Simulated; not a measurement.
# Scatterers in a linear Fe chain, part 3 of 6

Aim: how strongly do single defects scatter electrons in this chain?

DFT PBEsol, plane waves, PAW; relaxation of a chain's period (the session's first sound run).

So far. Step 2 (The relaxed wire): The cell's length comes to 2.223 Å with an absolute moment of 3.30 μB a cell. Step 3 (The perfect wire): At the computed energy nearest the Fermi level there are 1 spin-up and 5 spin-down channels, and the thermal average gives 3.00 G₀.

### Step 4. Relaxing the junction, 13 atoms

This step: DFT PBEsol, plane waves, PAW; relaxation of a junction in a chain, ends held.

System of this step: linear Fe chain, two Fe replaced by Ta, 2 periods apart. The cell holds 13 atoms: 11 Fe and 2 Ta. Its edges and angles: a = 7.500 Å, b = 7.500 Å, c = 30.270 Å, α = 90.0°, β = 90.0°, γ = 90.0°. Regions: held atoms, 8 atoms (8 Fe); free atoms, 5 atoms (3 Fe and 2 Ta). Vacuum lies along a and b. The structure's axis is c.

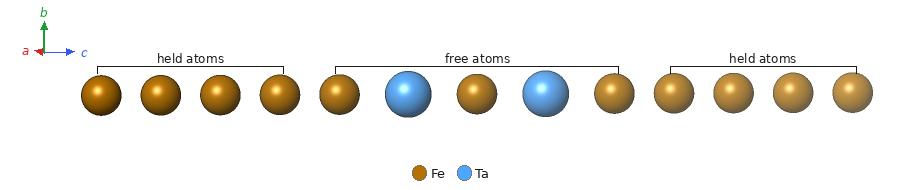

The cell of this step (iron orange, tantalum blue).

5 atoms at the defect are free to relax, while 8 stay where the perfect chain has them, so that the ends still repeat as a lead.

Contents of input.yaml:

```yaml
crystal:
  lattice:
    - [7.5, 0.0, 0.0]
    - [0.0, 7.5, 0.0]
    - [0.0, 0.0, 30.2699369149]
  atoms:
    - { symbol: Fe, position: [0.5, 0.5, 0.0], spin: 2.91 }
    - { symbol: Fe, position: [0.5, 0.5, 0.073446665], spin: 2.91 }
    - { symbol: Fe, position: [0.5, 0.5, 0.14689333], spin: 2.91 }
    - { symbol: Fe, position: [0.5, 0.5, 0.220339995], spin: 2.91 }
    - { symbol: Fe, position: [0.5, 0.5, 0.29378666], spin: 2.91 }
    - { symbol: Ta, position: [0.5, 0.5, 0.378531664], spin: 2.0 }
    - { symbol: Fe, position: [0.5, 0.5, 0.463276667], spin: 2.91 }
    - { symbol: Ta, position: [0.5, 0.5, 0.548021671], spin: 2.0 }
    - { symbol: Fe, position: [0.5, 0.5, 0.632766675], spin: 2.91 }
    - { symbol: Fe, position: [0.5, 0.5, 0.70621334], spin: 2.91 }
    - { symbol: Fe, position: [0.5, 0.5, 0.779660005], spin: 2.91 }
    - { symbol: Fe, position: [0.5, 0.5, 0.85310667], spin: 2.91 }
    - { symbol: Fe, position: [0.5, 0.5, 0.926553335], spin: 2.91 }
magnetization:
  spin_polarized: true
kpoints:
  mp_grid: { grid: [1, 1, 2] }
scf:
  occupations: { method: fermi_dirac, width: 0.05 }
hamiltonian:
  xc: pbesol
relax:
  constraints: [{ sites: [0, 1, 2, 3, 9, 10, 11, 12] }]
  f_tol: 0.03
  max_steps: 40
```

Launch:

```sh
> dft run input.yaml --threads 4 --pin off --max-ram 8192MiB --backend cpu --events-out ev --progress --plain --runs-dir out
```

Numbers of over 12 decimals in the logs are rounded to 6 here.

Log:

```text
[...]
Crystal: 13 atoms, lattice volume = 1702.684 Å³
Basis set: ecut = 420 eV, 33317 PW (Γ), exchange–correlation on 108×108×432 points (8 copies of the dense FFT grid, shifted against one another)
Bands: 143, of which v1, the nominal top of the filled ones, is band 101 counted from 1 (100 counted from 0)
Symmetry: 16 space group operations
[...]
k-points: 2
[...]
Starting moments: Σ|m| = 36.01 μB on 13 of 13 sites
[...]
SCF iter   1: F=—  HF=-68483.792487 eV  |F-HF|=—  |Δ(HF+E_count)|=         —  Δρ=2.50e-2 (↑2.50e-2 ↓1.99e-2)  dr2=4.16e1  dr2_m=4.04e0  M=38.178 μB ∫|m|=38.242 μB  β_m=0.30  ethr=3.10e-3  ⟨swp⟩=9.0  Hψ=2318  notcnv=0
[...]
SCF iter  21: F=-68498.129131 eV  HF=-68498.129139 eV  |F-HF|=8.71e-6  |Δ(HF+E_count)|=   1.37e-6  Δρ=1.72e-5 (↑2.17e-6 ↓1.72e-5)  dr2=9.59e-6  dr2_m=1.01e-6  M=28.996 μB ∫|m|=42.295 μB  ethr=1.77e-9  ⟨swp⟩=1.0  Hψ=1609  notcnv=0
SCF 1 converged in 21 iterations: F = -68498.129131 eV  dr2 = 9.59e-6
[...]
relax step   1: F+E_penalty+E_count = -68498.12913053 eV  Δ(F+E_penalty+E_count) = +0.000e0 eV  max|allowed force component| = 1.403e0 eV/Å  Δτ_max = 0.0000 Å  (21 SCF iters, dr2 threshold 2.25e-5 eV, accepted)
[...]
Starting moments: Σ|m| = 36.01 μB on 13 of 13 sites; this step starts from the density that it was given
[...]
SCF iter   7: F=-68498.317456 eV  HF=-68498.317475 eV  |F-HF|=1.97e-5  |Δ(HF+E_count)|=   1.20e-5  Δρ=2.80e-5 (↑1.11e-5 ↓2.80e-5)  dr2=2.26e-5  dr2_m=2.40e-6  M=28.998 μB ∫|m|=42.132 μB  ethr=1.00e-8  ⟨swp⟩=1.0  Hψ=1560  notcnv=0
the starting moments were not kept: 2 of 13 ended reversed and 11 kept their direction, counting a site from 0.1 μB. The largest reversed, site 5 (counted from 0, in the order of the report's site_moments_mub), started with +2.0 μB and closes at -1.6e0 μB in its sphere.
SCF 2 converged in 7 iterations: F = -68498.317456 eV  dr2 = 2.26e-5
[...]
relax step   2: F+E_penalty+E_count = -68498.31745560 eV  Δ(F+E_penalty+E_count) = -1.883e-1 eV  max|allowed force component| = 1.325e0 eV/Å  Δτ_max = 0.0729 Å  (7 SCF iters, dr2 threshold 1.00e-4 eV, accepted)
[...]
SCF iter   8: F=-68498.868238 eV  HF=-68498.868283 eV  |F-HF|=4.43e-5  |Δ(HF+E_count)|=   1.20e-6  Δρ=4.28e-5 (↑1.06e-5 ↓4.28e-5)  dr2=4.97e-5  dr2_m=5.73e-6  M=28.999 μB ∫|m|=41.253 μB  ethr=1.73e-8  ⟨swp⟩=2.0  Hψ=1656  notcnv=0
[...]
SCF 3 converged in 8 iterations: F = -68498.868238 eV  dr2 = 4.97e-5
relax step   3: F+E_penalty+E_count = -68498.86823835 eV  Δ(F+E_penalty+E_count) = -5.508e-1 eV  max|allowed force component| = 1.515e0 eV/Å  Δτ_max = 0.1950 Å  (8 SCF iters, dr2 threshold 1.00e-4 eV, accepted)
[...]
relax step   4: F+E_penalty+E_count = -68499.49340630 eV  Δ(F+E_penalty+E_count) = -6.252e-1 eV  max|allowed force component| = 1.432e0 eV/Å  Δτ_max = 0.1949 Å  (9 SCF iters, dr2 threshold 1.00e-4 eV, accepted)
[...]
relax step   5: F+E_penalty+E_count = -68499.75409184 eV  Δ(F+E_penalty+E_count) = -2.607e-1 eV  max|allowed force component| = 1.865e0 eV/Å  Δτ_max = 0.1913 Å  (13 SCF iters, dr2 threshold 1.00e-4 eV, accepted)
[...]
relax step   6: F+E_penalty+E_count = -68499.85004731 eV  Δ(F+E_penalty+E_count) = -9.596e-2 eV  max|allowed force component| = 5.508e-1 eV/Å  Δτ_max = 0.1987 Å  (11 SCF iters, dr2 threshold 1.00e-4 eV, accepted)
[...]
relax step   7: F+E_penalty+E_count = -68499.87582889 eV  Δ(F+E_penalty+E_count) = -2.578e-2 eV  max|allowed force component| = 3.588e-1 eV/Å  Δτ_max = 0.1800 Å  (11 SCF iters, dr2 threshold 2.65e-5 eV, accepted)
[...]
relax step   8: F+E_penalty+E_count = -68499.88831745 eV  Δ(F+E_penalty+E_count) = -1.249e-2 eV  max|allowed force component| = 1.773e-2 eV/Å  Δτ_max = 0.0583 Å  (10 SCF iters, dr2 threshold 1.12e-5 eV, accepted)
[...]
SCF iter   5: F=-68499.888321 eV  HF=-68499.888321 eV  |F-HF|=3.26e-8  |Δ(HF+E_count)|=  2.91e-10  Δρ=8.23e-7 (↑2.05e-7 ↓8.23e-7)  dr2=3.45e-8  dr2_m=2.19e-9  M=29.000 μB ∫|m|=35.059 μB  ethr=2.70e-12  ⟨swp⟩=1.0  Hψ=1531  notcnv=0
[...]
SCF 9 converged in 5 iterations: F = -68499.888321 eV  dr2 = 3.45e-8
relax step   9: F+E_penalty+E_count = -68499.88832076 eV  Δ(F+E_penalty+E_count) = -3.310e-6 eV  max|allowed force component| = 1.765e-2 eV/Å  Δτ_max = 0.0000 Å  (5 SCF iters, accepted)
an SCF from ferrimagnetic starting moments (3.08, 3.07, 3.07, 3.17, -2.91, 2.00, -2.91, 2.00, -2.91, 3.17, 3.07, 3.07, 3.08 Bohr magnetons, atom by atom) was not made, so that it is not known whether that order lies lower: the deck asks for what bars it, or types moments that do (magnetization.spin_polarized, in the input reference, names some of the keys), or the run goes by scf.lower_state_search: light, the default, which as a rule tries one only behind a close that has lost an order of both signs, or on which an open d or half-filled 4f shell of a PAW file has lost a moment that was set nearer to Hund's than to what is left; [rest of the remark cut]
SCF converged after 5 iterations
Magnetization: 28.9998 μB (115.4999 up, 86.5001 down)
Absolute magnetization: 35.0593 μB (∫|ρ↑−ρ↓|, with the PAW one-centre terms)
[...]
Per-site moments (μB) at R_I (Å): [(2.923854, 0.917081), (2.919339, 0.917081), (2.913180, 0.917081), (2.989496, 0.917081), (1.036342, 0.788881), (-0.407251, 0.788881), (2.736700, 1.100769), (-0.407251, 0.788881), (1.036342, 0.788881), (2.989496, 0.917081), (2.913180, 0.917081), (2.919339, 0.917081), (2.923854, 0.917081)]
Free energy (F): -68499.888321 eV
[...]
Internal energy: -68499.669597 eV  (E = F + TS)
E sigma→0 (E₀):  -68499.778959 eV
Entropy (-TS):   -0.218724 eV (-16.825 meV/atom)
Fermi energy:    -1.627869 eV
[...]
--- Forces (eV/Å), atoms counted from 1 ---
  atom   1  Fe     0.00000000     0.00000000    -0.00640631
  atom   2  Fe    -0.00000000     0.00000000    -0.30094818
  atom   3  Fe     0.00000000     0.00000000     1.06485829
  atom   4  Fe    -0.00000000     0.00000000    -0.01222346
  atom   5  Fe     0.00000000     0.00000000     0.01765010
  atom   6  Ta    -0.00000000     0.00000000    -0.01699709
  atom   7  Fe     0.00000000     0.00000000     0.00000000
  atom   8  Ta    -0.00000000     0.00000000     0.01699709
  atom   9  Fe     0.00000000    -0.00000000    -0.01765010
  atom  10  Fe    -0.00000000     0.00000000     0.01222346
  atom  11  Fe     0.00000000     0.00000000    -1.06485829
  atom  12  Fe    -0.00000000     0.00000000     0.30094818
  atom  13  Fe     0.00000000     0.00000000     0.00640631
  max |Σ_I F_I| component: 2.17e-17 eV/Å
--- Relaxed structure (9 steps of the walk, 9 accepted, 0 SCFs on fresh bases) ---
  F+E_penalty+E_count = -68499.88832076 eV   max|allowed force component| = 1.765e-2 eV/Å
  atoms:
    - { symbol: Fe, position: [0.5, 0.5, -3.8461566196869614e-11] }
    - { symbol: Fe, position: [0.5, 0.5, 0.073447] }
    - { symbol: Fe, position: [0.5, 0.5, 0.146893] }
    - { symbol: Fe, position: [0.5, 0.5, 0.220340] }
    - { symbol: Fe, position: [0.5, 0.5, 0.311939] }
    - { symbol: Ta, position: [0.5, 0.5, 0.375119] }
    - { symbol: Fe, position: [0.5, 0.5, 0.463277] }
    - { symbol: Ta, position: [0.5, 0.5, 0.551434] }
    - { symbol: Fe, position: [0.5, 0.5, 0.614614] }
    - { symbol: Fe, position: [0.5, 0.5, 0.706213] }
    - { symbol: Fe, position: [0.5, 0.5, 0.779660] }
    - { symbol: Fe, position: [0.5, 0.5, 0.853107] }
    - { symbol: Fe, position: [0.5, 0.5, 0.926553] }
```

Elapsed: 2.9 min, on 4 threads of Arm Neoverse V2, shared host; peak memory 4.1 GiB.

The steps of the relaxation:

```csv
step,energy less that of the first step (eV),largest force component (eV/Å)
1,0.0000,1.4030
2,-0.1883,1.3251
3,-0.7391,1.5154
4,-1.3643,1.4318
5,-1.6250,1.8646
6,-1.7209,0.5508
7,-1.7467,0.3588
8,-1.7592,0.0177
9,-1.7592,0.0176
```

The run keeps the 16 symmetry operations that it works with, so distortions that break them were not tested.

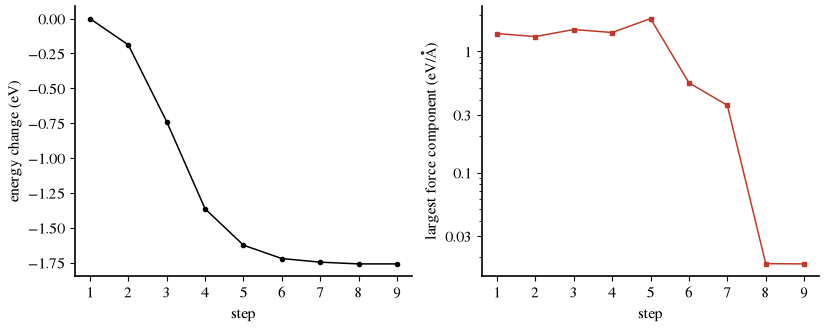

Energy and largest force along the relaxation.

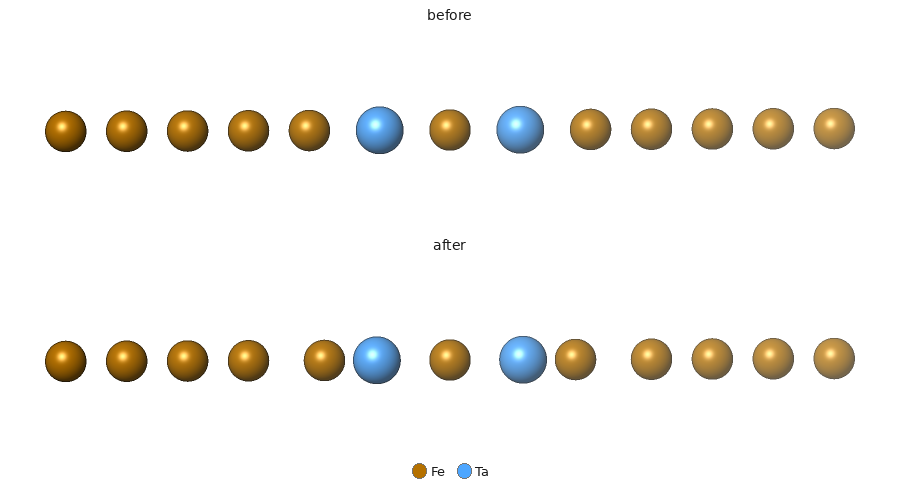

Before and after, at one scale.

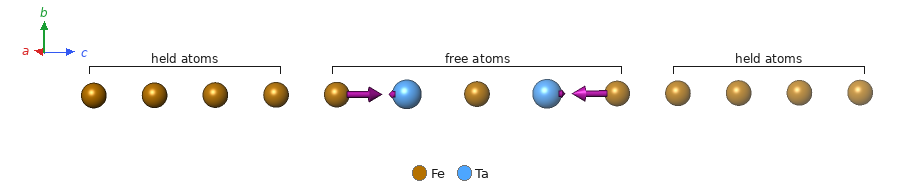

Displacements in the relaxation, exaggerated; the longest in the cell stands for 0.55 Å.

The atoms that moved most (Å):

```csv
atom,dx,dy,dz,length
Fe9,0.000,0.000,-0.549,0.549
Fe5,0.000,0.000,0.549,0.549
Ta6,0.000,0.000,-0.103,0.103
Ta8,0.000,0.000,0.103,0.103
```

The relaxed structure:

```cif
data_structure
_symmetry_space_group_name_H-M 'P 1'
_symmetry_Int_Tables_number 1
_cell_length_a 7.5000
_cell_length_b 7.5000
_cell_length_c 30.2699
_cell_angle_alpha 90.000
_cell_angle_beta 90.000
_cell_angle_gamma 90.000
_cell_volume 1702.68
loop_
_atom_site_label
_atom_site_type_symbol
_atom_site_fract_x
_atom_site_fract_y
_atom_site_fract_z
_atom_site_occupancy
Fe1 Fe 0.50000 0.50000 0.00000 1
Fe2 Fe 0.50000 0.50000 0.07345 1
Fe3 Fe 0.50000 0.50000 0.14689 1
Fe4 Fe 0.50000 0.50000 0.22034 1
Fe5 Fe 0.50000 0.50000 0.31194 1
Ta6 Ta 0.50000 0.50000 0.37512 1
Fe7 Fe 0.50000 0.50000 0.46328 1
Ta8 Ta 0.50000 0.50000 0.55143 1
Fe9 Fe 0.50000 0.50000 0.61461 1
Fe10 Fe 0.50000 0.50000 0.70621 1
Fe11 Fe 0.50000 0.50000 0.77966 1
Fe12 Fe 0.50000 0.50000 0.85311 1
Fe13 Fe 0.50000 0.50000 0.92655 1
```

This step gave:

| Item | Value |
| --- | --- |
| energy at zero smearing | -68499.7790 eV |
| total moment | 29.00 μB |
| absolute moment | 35.06 μB |

Site moment by atom:

```csv
atom,site moment (μB)
Fe1,2.92
Fe2,2.92
Fe3,2.91
Fe4,2.99
Fe5,1.04
Ta6,-0.41
Fe7,2.74
Ta8,-0.41
Fe9,1.04
Fe10,2.99
Fe11,2.91
Fe12,2.92
Fe13,2.92
```

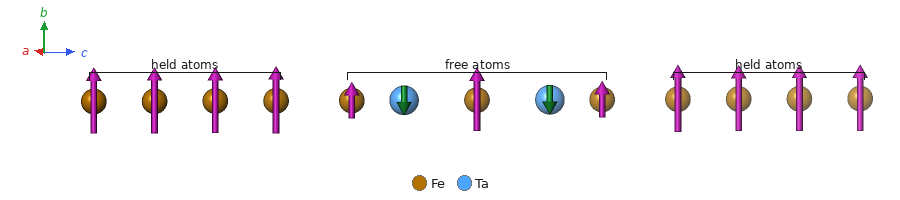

Site moment as arrows, the longest 2.99 μB. Up and down stand for the sign. Arrows give size and sign along the axis of quantisation, drawn up and down the page. Each arrow also spans its atom, so small moments look longer than they are. The two directions have two colours.

The largest force component on a free atom ends at 0.018 eV/Å, under the limit of 0.03. The first Ta ends nearest to Fe at 1.91 Å and Fe at 2.67 Å; its sphere holds -0.41 μB. 2 atoms of the wire itself, hydrogen apart, moved by over 0.45 Å, up to 0.55 Å.

(Part 3 of 6 ends here.)

[Logs are printed without paths, hosts, clocks, repeated set-up lines and the standing remarks that a program may print on its own settings, such as how far it seeks lower states.]

[Hosts, paths, dates, database ids (printed as entryN), source tags and the programs' standing remarks are cut or masked in the printed files.]
